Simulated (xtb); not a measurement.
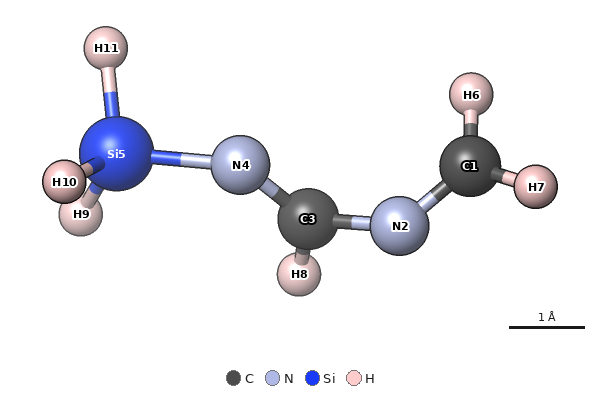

Figure 1. The input geometry (ball-and-stick view, seen at a tilt; atoms are numbered from 1 in the order of the input).

# C2H6N2Si: single-point calculation

C2H6N2Si, computed with GFN-FF, ALPB solvent benzene (xtb 6.7.1 later snapshot).

The geometry comes from this level: GFN2-xTB.

## Input file (start.xyz)
```
11
start
C     -1.54936     1.85607    -0.90840
N     -0.77349     0.95019    -1.27825
C     -0.30177    -0.14443    -0.63938
N      0.54193    -0.09223     0.29166
Si     1.44305    -1.29353     1.11619
H     -2.06713     1.86441     0.05127
H     -1.74267     2.67663    -1.58695
H     -0.63858    -1.06874    -1.13558
H      1.15265    -2.68529     0.74161
H      2.84216    -0.98855     0.82951
H      1.09321    -1.07452     2.51833
```

Run as:
```bash
xtb start.xyz --sp --alpb benzene --gff --parallel 1 > xtb.out
```

## What the program printed
```
* xtb version 6.7.1
   ID    Z sym.   atoms
    1    6 C      1, 3
    2    7 N      2, 4
    3   14 Si     5
    4    1 H      6-11

           -------------------------------------------------
          |                Calculation Setup                |
           -------------------------------------------------

          program call               : xtb start.xyz --sp --alpb benzene --gff --parallel 1
          coordinate file            : start.xyz
          omp threads                :                     1

          ==================== Thresholds ====================
          CN  :   150.00000
          rep :   500.00000
          disp:  2500.00000
          HB1 :   250.00000
          HB2 :   450.00000

          Pauling EN used:
          Z : 1  EN :  2.20
          Z : 6  EN :  2.55
          Z : 7  EN :  3.04
          Z :14  EN :  1.90
          electric field strengths (au): 0.000

           -------------------------------------------------
          |           Force Field Initialization            |
           -------------------------------------------------

          distances ...
          ----------------------------------------
          generating topology and atomic info file ...
          pair mat ...
          computing topology distances matrix with Floyd-Warshall algo ...
          making topology EEQ charges ...
          #fragments for EEQ constrain: 1
          ----------------------------------------
          generating topology and atomic info file ...
          pair mat ...
          computing topology distances matrix with Floyd-Warshall algo ...
          making topology EEQ charges ...
          #fragments for EEQ constrain: 1
          rings ...
          # BATM   40
          # H in HB   6

  atom   neighbors  erfCN metchar sp-hybrid imet pi  qest     coordinates
    1  C       3    2.80   0.00         2    0    1   0.008   -2.927866    3.507464   -1.716627
    2  N       2    1.94   0.00         2    0    1  -0.214   -1.461684    1.795599   -2.415542
    3  C       3    2.86   0.00         2    0    1   0.089   -0.570263   -0.272933   -1.208253
    4  N       2    1.93   0.00         2    0    1  -0.246    1.024099   -0.174289    0.551158
    5  Si      4    3.50   0.05         3    0    0   0.160    2.726969   -2.444417    2.109293
    6  H       1    0.97   0.00         0    0    0   0.056   -3.906310    3.523224    0.096886
    7  H       1    0.97   0.00         0    0    0   0.056   -3.293169    5.058098   -2.998901
    8  H       1    0.97   0.01         0    0    0   0.054   -1.206741   -2.019626   -2.145935
    9  H       1    0.96   0.01         0    0    0   0.013    2.178193   -5.074463    1.401440
   10  H       1    0.96   0.01         0    0    0   0.013    5.370904   -1.868089    1.567547
   11  H       1    0.96   0.01         0    0    0   0.013    2.065867   -2.030549    4.758954

          #atoms :   11
          #bonds :   10
          #angl  :   14
          #tors  :   11
          #nmol  :   1
          #optfrag :   1
           -------------------------------------------------
          |                   G F N - F F                   |
          |          A general generic force-field          |
          |                  Version 1.0.3                  |
           -------------------------------------------------
      * Solvation model:               ALPB
        Solvent                        benzene
        Parameter file                 internal GFN-FF/ALPB
        Dielectric constant                7.0000E+00
        Reference state                gsolv [1 M gas/solution]
        Free energy shift                  3.7693E-03 Eh       2.3652E+00 kcal/mol
        Temperature                        2.9815E+02 K
        Density                            8.6700E-01 kg/L
        Solvent mass                       7.8110E+01 g/mol
        Interaction kernel             P16
        Born radius scaling (c1)           1.8034E+00
        Born radii integrator          GBOBC
        Born offset                        0.0000E+00 a0       0.0000E+00 AA
        H-bond correction              false
        Ion screening                  false
        Surface tension                    1.0000E-05 Eh       1.5569E+01 dyn/cm
        Grid points                               230 per atom
          Number of HB bonds (bound hydrogen)     43
          Number of HB bonds (unbound hydrogen)   17
          Number of XB bonds                      0

 E+G (total)                   0 d,  0 h,  0 min,  0.000 sec
 distance/D3 list               ...        0 min,  0.000 sec (  0.629%)
 non bonded repulsion           ...        0 min,  0.000 sec (  3.087%)
 dCN                            ...        0 min,  0.000 sec (  1.816%)
 EEQ energy and q               ...        0 min,  0.000 sec (  7.005%)
 D3                             ...        0 min,  0.000 sec (  4.783%)
 EEQ gradient                   ...        0 min,  0.000 sec (  5.245%)
 bonds                          ...        0 min,  0.000 sec (  4.111%)
 bend and torsion               ...        0 min,  0.000 sec (  6.582%)
 bonded ATM                     ...        0 min,  0.000 sec (  1.758%)
 HB/XB (incl list setup)        ...        0 min,  0.000 sec ( 18.018%)
 GBSA                           ...        0 min,  0.000 sec ( 46.340%)

         :::::::::::::::::::::::::::::::::::::::::::::::::::::
         ::                     SUMMARY                     ::
         :::::::::::::::::::::::::::::::::::::::::::::::::::::
         :: total energy              -1.708170171750 Eh    ::
         :: total w/o Gsolv           -1.699884036449 Eh    ::
         :: w/o Gsasa/hb/shift        -1.701944075007 Eh    ::
         :: gradient norm              0.054989516915 Eh/a0 ::
         ::.................................................::
         :: bond energy               -1.775838004064 Eh    ::
         :: angle energy               0.030344687235 Eh    ::
         :: torsion energy             0.003269972002 Eh    ::
         :: repulsion energy           0.082102664057 Eh    ::
         :: electrostat energy        -0.035656395302 Eh    ::
         :: dispersion energy         -0.004786900105 Eh    ::
         :: HB energy                 -0.000001008025 Eh    ::
         :: XB energy                  0.000000000000 Eh    ::
         :: bonded atm energy          0.000680947753 Eh    ::
         :: external energy            0.000000000000 Eh    ::
         :: -> Gsolv                  -0.008286135300 Eh    ::
         ::    -> Gborn               -0.002060038558 Eh    ::
         ::    -> Gsasa               -0.009995353729 Eh    ::
         ::    -> Ghb                  0.000000000000 Eh    ::
         ::    -> Gshift               0.003769256986 Eh    ::
         :: add. restraining           0.000000000000 Eh    ::
         :: total charge               0.000000000000 e     ::
         :::::::::::::::::::::::::::::::::::::::::::::::::::::

           -------------------------------------------------
          |                Property Printout                |
           -------------------------------------------------

molecular dipole:
                 x           y           z       tot (Debye)
 q only:        0.050      -0.550       0.521       1.929

           -------------------------------------------------
          | TOTAL ENERGY               -1.708170171750 Eh   |
          | GRADIENT NORM               0.054989516915 Eh/α |
           -------------------------------------------------
########################################################################
[WARNING] Runtime exception occurred
-1- gfnff_setup: Could not read topology file.
########################################################################

------------------------------------------------------------------------
------------------------------------------------------------------------
 total:
 *  cpu-time:     0 d,  0 h,  0 min,  0.002 sec
 * ratio c/w:     1.000 speedup
 SCF:
 *  cpu-time:     0 d,  0 h,  0 min,  0.000 sec
 * ratio c/w:     0.969 speedup
```

## Standard error
```
normal termination of xtb
```

## Summary

- outcome: converged
- total energy: −1.708170 hartree
- dispersion energy: −0.004787 hartree
- solvation energy: −0.008286 hartree
- dipole moment: 1.93 D
- hardware: 1 thread of Arm Neoverse V2, 24 GiB of memory available, shared host
- peak memory: 0.075 GiB
